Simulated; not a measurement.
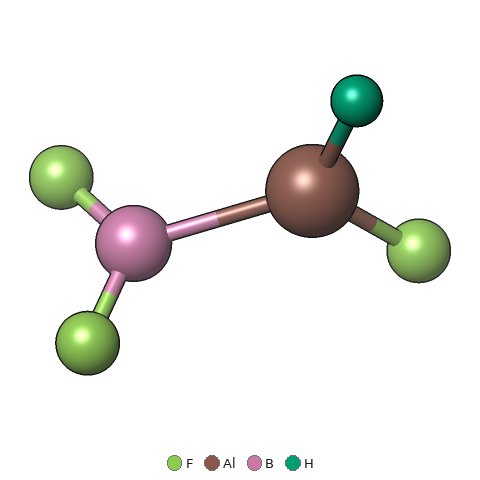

Computed geometry: PBE-D4/def2-SVP optimisation. No frequency run is at hand to confirm it as a minimum. Method: RKS PBE-D4/def2-SVP.

Predict the main results.

The species is AlBF₃H.
- dipole moment: 1.04 D

Cost: the run behind this (6 atoms in its input) took 72 s of wall time on 2 threads of Arm Neoverse V2. The host was shared, so the time is rough. The program was a development build.
